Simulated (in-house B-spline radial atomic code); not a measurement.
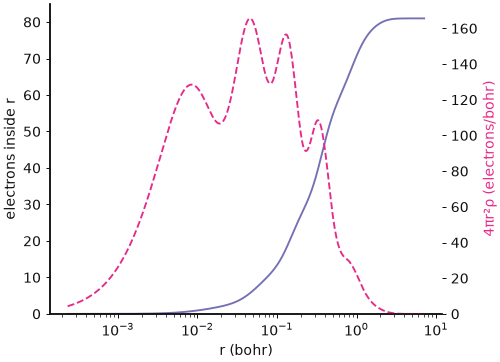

System: Rn⁵⁺ (Z = 86, 81 electrons), configuration [Xe] 4f14 5d10 6s2 6p1 (high spin). The calculation used an in-house B-spline radial code at this level: scalar-relativistic (spin-free one-electron X2C) HSE06, spin-polarised, spherical density, exact exchange averaged over the configuration, Fermi nucleus, basis-set limit. Radial functions and radii carry no picture-change correction.

The plot shows the number of electrons inside radius r (solid) and the radial density 4πr²ρ (dashed).

**Read the plot.**

The count levels off at 81 electrons. Half of them lie within 0.335 bohr, 90 % within 1.11 bohr and 99 % within 2.20 bohr. The radial density has minima at 0.019, 0.082 and 0.23 bohr, where the count stands at 2.0, 11.0 and 30.0; these part the shells that the density resolves.

The run behind this took 2.6 s (wall time) on one thread (processor not recorded).
